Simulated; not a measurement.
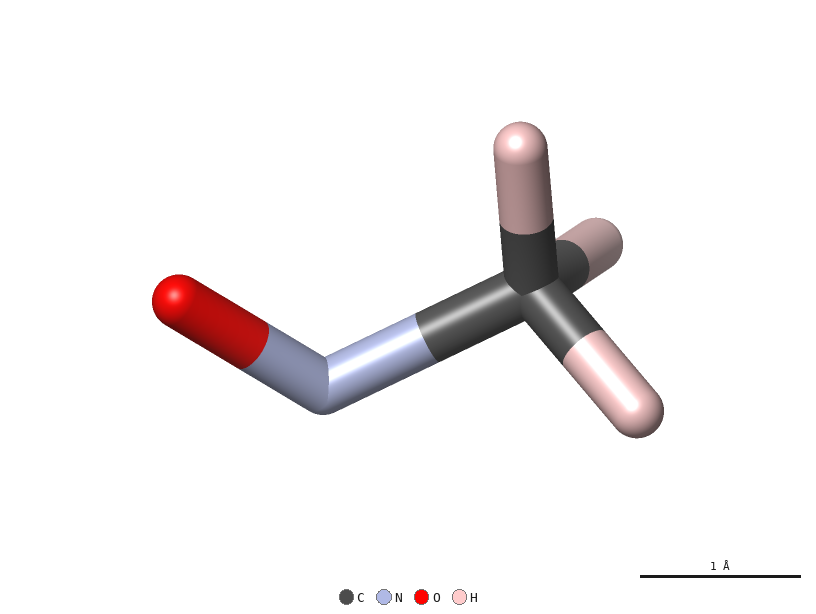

Starting geometry of the run.

The calculation was set up as follows.

```yaml
crystal:
  periodic: [false, false, false]
  atoms:
    - {symbol: C, position_ang: [-0.173351, 0.294944, -0.257587]}
    - {symbol: N, position_ang: [-0.093363, -0.930204, 0.547167]}
    - {symbol: O, position_ang: [0.960199, -1.088975, 1.083775]}
    - {symbol: H, position_ang: [-0.434984, -0.011299, -1.274295]}
    - {symbol: H, position_ang: [-1.017077, 0.872946, 0.129661]}
    - {symbol: H, position_ang: [0.758566, 0.862588, -0.228740]}
basis:
  gaussian: {orbitals: "6-31G*"}
hamiltonian: {xc: {name: BLYP}}
md: {timestep: 0.5 fs, n_steps: 20, ensemble: nvt_langevin, temperature: 700, initial_velocities: maxwell_boltzmann, friction: 0.01, seed: 89}
```

Command:

```sh
dft run in.yaml --threads 4 --pin off --events-out ev --progress --plain --max-ram 10444MiB
```

Output (its end):

```
mean field -4619.01265745 eV, -169.7455842822 hartree, gradient 1.6e-5 eV, S^2 0.000000; 2 other end points of the search recorded, 0 dependent functions left out
the calculation of the forces begins
reference -4619.01283635 eV, -169.7455908566 hartree; 12, 12 occupied and 39, 39 virtual orbitals, 614 factors
md step    20: t =    10.00 fs  T =   469.8 K  F+E_penalty+E_count = -4619.01265745 eV  E_kin = 0.364369 eV  (63 SCF iters)
Total energy: -4619.01283635 eV, -169.7455908566 hartree
Atom 0 at    -0.175745     0.354240    -0.228178 Å, force     2.360872     0.760827     1.427834 eV/Å
Atom 1 at    -0.179400    -0.935957     0.520262 Å, force     2.096617    -0.470604     1.039265 eV/Å
Atom 2 at     0.964507    -1.142390     1.040007 Å, force    -2.243135     0.109791    -0.881193 eV/Å
Atom 3 at    -0.219852     0.168700    -1.266749 Å, force    -0.825661    -0.479033    -1.677009 eV/Å
Atom 4 at    -0.950670     1.022261     0.144517 Å, force    -0.486953     0.082485    -0.065229 eV/Å
Atom 5 at     0.860315     0.797236    -0.092218 Å, force    -0.901740    -0.003465     0.156331 eV/Å
Dipole moment:    -0.134159     0.374713    -0.280693 e Å
```

The calculation finished and met its thresholds.

Time and hardware: the run behind this (6 atoms in its input) took 4.9 s of wall time on 4 threads of Arm Neoverse V2. The host was shared with other jobs. The program was a development build.
